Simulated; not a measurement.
GaNH$_{4}$SCl$_{2}$: several calculations on one system

Part 1: Relaxation

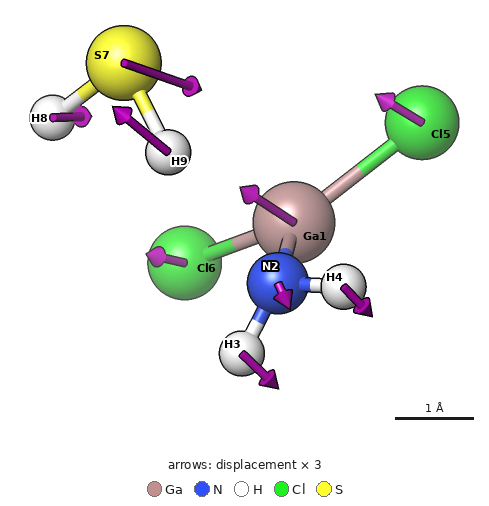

This is a relaxation of GaNH4SCl2. The starting structure is drawn; purple arrows show the displacements, magnified 3 times. The two geometries are superimposed by the best rigid fit.

The picture is a ball-and-stick view, seen from a free direction.

The run was meant to prepare an end point of a later path (reaction) calculation, from a guessed geometry; whether the relaxed structure still is that end point isn't judged here.

Computed with RKS B3LYP-D4/def2-SVP.

Input
```yaml
crystal:
  periodic: [false, false, false]
  atoms:
    - { symbol: Ga, position_ang: [0.042745, -0.182808, 0.173815] }
    - { symbol: "N", position_ang: [-0.030287, -0.074305, 2.064796] }
    - { symbol: H, position_ang: [-0.782369, -0.611965, 2.497551] }
    - { symbol: H, position_ang: [0.849294, -0.26029, 2.547889] }
    - { symbol: Cl, position_ang: [1.909764, -0.009316, -0.863373] }
    - { symbol: Cl, position_ang: [-1.779493, -0.587571, -0.891801] }
    - { symbol: S, position_ang: [-0.783532, 3.104134, 0.875096] }
    - { symbol: H, position_ang: [-2.034375, 2.657899, 0.615768] }
    - { symbol: H, position_ang: [-0.572848, 2.105822, 1.811661] }
basis:
  gaussian: { orbitals: def2-SVP }
hamiltonian:
  xc: b3lyp
  dispersion: d4
relax:
  f_tol: 0.03
  max_steps: 50
```

Command:
```bash
dft run input.yaml --threads 4 --pin off --max-ram 5120MiB --backend cpu --events-out ev --progress --plain --runs-dir out
```

> Atoms of which element are displaced furthest, and by how much?

Sulfur: up to 0.52 Å, against 0.37 Å for gallium.

> Describe the change and its energy.

The atom that moves furthest after the best rigid fit is S7 (0.52 Å). By element the largest moves are S 0.52 Å, Ga 0.37 Å, H 0.37 Å, Cl 0.28 Å, N 0.14 Å. Among the contacts that change: Ga1–S7 3.461 → 2.648 Å, Ga1–N2 1.895 → 1.849 Å, Ga1–Cl6 2.149 → 2.181 Å, S7–H9 1.385 → 1.356 Å. New bonds form, among them: Ga1–S7 (3.46 → 2.65 Å). Bond angles that change, for instance: Cl5–Ga1–Cl6 120.9° → 118.3°. After 10 accepted moves (11 points after the start) the energy has fallen by 24.9 kJ/mol. The largest force component goes from 1.2 to 0.012 eV/Å. The line search rejected the trial step at point 3 of the run, counted from 0. The run took 28 s on 4 threads of Arm Neoverse V2, on a shared host, peak memory 0.33 GiB.

Limits of the set-up: the start holds two separate molecules, 2.3 Å apart at their closest, whose relative position is a soft coordinate.

Part 2: Relaxation

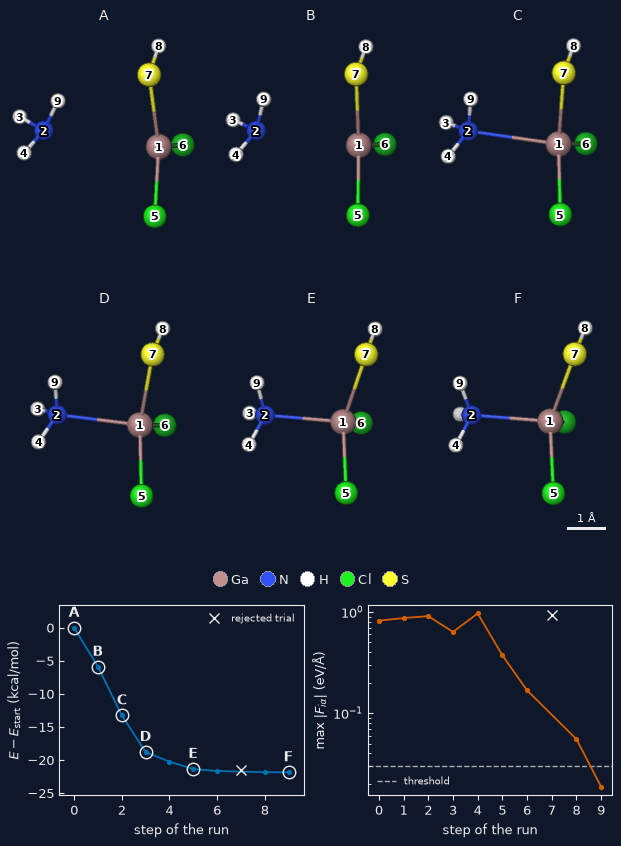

Frames of a relaxation of GaNH4SCl2, marked on the history of the run. Style: ball-and-stick. Shown at a tilt.

The run was meant to prepare an end point of a later path (reaction) calculation, from a guessed geometry; whether the relaxed structure still is that end point isn't judged here.

Computed with RKS B3LYP-D4/def2-SVP.

The input:
```yaml
crystal:
  periodic: [false, false, false]
  atoms:
    - { symbol: Ga, position_ang: [-0.24836, 0.653652, -0.549411] }
    - { symbol: "N", position_ang: [-0.087641, 0.055019, 2.495465] }
    - { symbol: H, position_ang: [-0.755574, -0.336847, 3.157602] }
    - { symbol: H, position_ang: [0.85245, -0.099027, 2.861116] }
    - { symbol: Cl, position_ang: [1.767152, 0.025268, -0.943613] }
    - { symbol: Cl, position_ang: [-1.909987, -0.470278, -1.32308] }
    - { symbol: S, position_ang: [-0.604913, 2.669383, 0.397072] }
    - { symbol: H, position_ang: [-1.951344, 2.563367, 0.302669] }
    - { symbol: H, position_ang: [-0.242882, 1.081064, 2.433581] }
basis:
  gaussian: { orbitals: def2-SVP }
hamiltonian:
  xc: b3lyp
  dispersion: d4
relax:
  f_tol: 0.03
  max_steps: 50
output:
  orbitals: {}
```

Run as
```bash
dft run input.yaml --threads 4 --pin off --max-ram 5120MiB --backend cpu --events-out ev --progress --plain --runs-dir out
```

Describe the path.

After 8 accepted moves (9 points after the start) the energy has fallen by 21.8 kcal/mol. Largest force component: 0.82 eV/Å at the start, 0.019 eV/Å at the end. The line search rejected the trial step at point 7 of the run, counted from 0. Cl6 moves most after the best rigid fit: 0.88 Å. By element the largest moves are Cl 0.88 Å, H 0.84 Å, Ga 0.66 Å, N 0.38 Å, S 0.35 Å. Among the contacts that change: Ga1–N2 3.107 → 2.105 Å, Ga1–Cl5 2.148 → 2.187 Å, Ga1–S7 2.255 → 2.236 Å, N2–H9 1.040 → 1.023 Å. New bonds form, among them: Ga1–N2 (3.11 → 2.11 Å). Bond angles that change, for instance: Cl5–Ga1–Cl6 120.4° → 116.6°, Cl6–Ga1–S7 119.7° → 117.4°. From step 0 to 1: Ga and H atoms move most (0.20 Å), energy −5.89 kcal/mol. From step 1 to 2: Ga1 moves most (0.19 Å), energy −7.35 kcal/mol. From step 2 to 3: Cl6 moves most (0.19 Å), energy −5.53 kcal/mol. From step 3 to 5: Cl6 moves most (0.28 Å), energy −2.57 kcal/mol. From step 5 to 9: H9 moves most (0.11 Å), energy −0.51 kcal/mol.

```json
{"step": "0", "E − E(0), kcal/mol": "0.00", "largest force component, eV/Å": "0.8207", "note": ""}
{"step": "1", "E − E(0), kcal/mol": "-5.89", "largest force component, eV/Å": "0.8710", "note": ""}
{"step": "2", "E − E(0), kcal/mol": "-13.24", "largest force component, eV/Å": "0.9098", "note": ""}
{"step": "3", "E − E(0), kcal/mol": "-18.77", "largest force component, eV/Å": "0.6350", "note": ""}
{"step": "4", "E − E(0), kcal/mol": "-20.23", "largest force component, eV/Å": "0.9679", "note": ""}
{"step": "5", "E − E(0), kcal/mol": "-21.33", "largest force component, eV/Å": "0.3731", "note": ""}
{"step": "6", "E − E(0), kcal/mol": "-21.64", "largest force component, eV/Å": "0.1681", "note": ""}
{"step": "7", "E − E(0), kcal/mol": "-21.42", "largest force component, eV/Å": "0.9430", "note": "rejected"}
{"step": "8", "E − E(0), kcal/mol": "-21.82", "largest force component, eV/Å": "0.0553", "note": ""}
{"step": "9", "E − E(0), kcal/mol": "-21.84", "largest force component, eV/Å": "0.0187", "note": ""}
```

Limits of the set-up: the start holds two separate molecules, 2.6 Å apart at their closest, whose relative position is a soft coordinate.

Part 3: Path

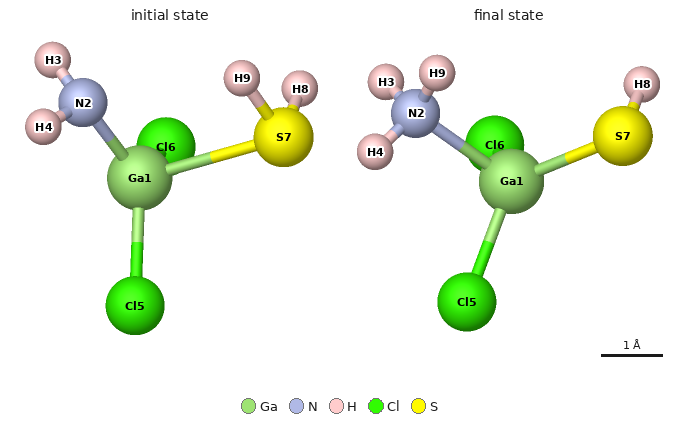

The two relaxed end points of a path for GaNH4SCl2. The picture is a ball-and-stick view, seen at a tilt.

All numbers below come from an electronic-structure code, RKS B3LYP-D4/def2-SVP.

Set-up: 7 movable images; climbing image; force threshold 0.03 eV/Å; iteration limit 60.

Start:
```xyz
9

Ga   -0.0582    0.1364    0.3315
N    -0.0168   -0.1781    2.1529
H    -0.7175   -0.8402    2.4831
H     0.8912   -0.4607    2.5190
Cl    1.8022    0.2289   -0.7823
Cl   -1.8788   -0.4111   -0.7382
S    -0.6047    2.7162    0.5737
H    -1.9288    2.4996    0.3898
H    -0.6697    2.4507    1.9019
```

End:
```xyz
9

Ga   -0.2251    0.7039    0.1034
N    -0.0742    0.1691    2.1340
H    -0.7609   -0.5565    2.3543
H     0.8624   -0.1960    2.3240
Cl    1.7898    0.1016   -0.4958
Cl   -1.8587   -0.6492   -0.4466
S    -0.6703    2.8952    0.1335
H    -2.0012    2.6946   -0.0108
H    -0.2430    0.9788    2.7355
```

Question: What barrier does the band find between them, and by what path?

Answer: The highest point, image 3, lies 2.1 kcal/mol above the start and 33.4 kcal/mol above the end; the end is at −31.2 kcal/mol relative to the start. A hydrogen atom shifts from one atom to another. Breaking: S7–H9 (1.36 → 1.49 at the top → 3.26 Å). Forming: N2–H9 (2.72 → 1.64 at the top → 1.02 Å). The band converged in 11 iterations. The largest component of the band force went from 3.4 to 0.03 eV/Å. The climbing image converged on the top of the path. Its vibrational analysis gives one imaginary mode (449i cm⁻¹), as a transition state must have.

Energies of the converged images:

```
image  path (Å)  E (kcal/mol)
    0      0.00           0.0
    1      0.36           0.3
    2      0.72           1.0
    3      1.09           2.1
    4      1.48          -8.5
    5      1.87         -25.2
    6      2.27         -29.5
    7      2.66         -30.9
    8      3.05         -31.2
```

The geometry at the top of the path:

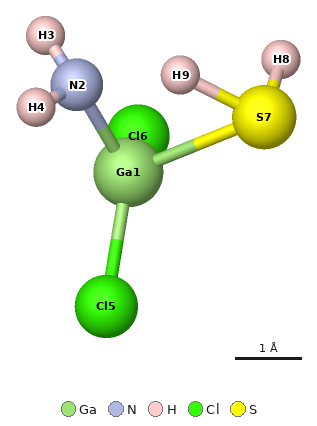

Cost: 2.8 min on 4 threads of Arm Neoverse V2, with other jobs on the host, peak memory 0.33 GiB.
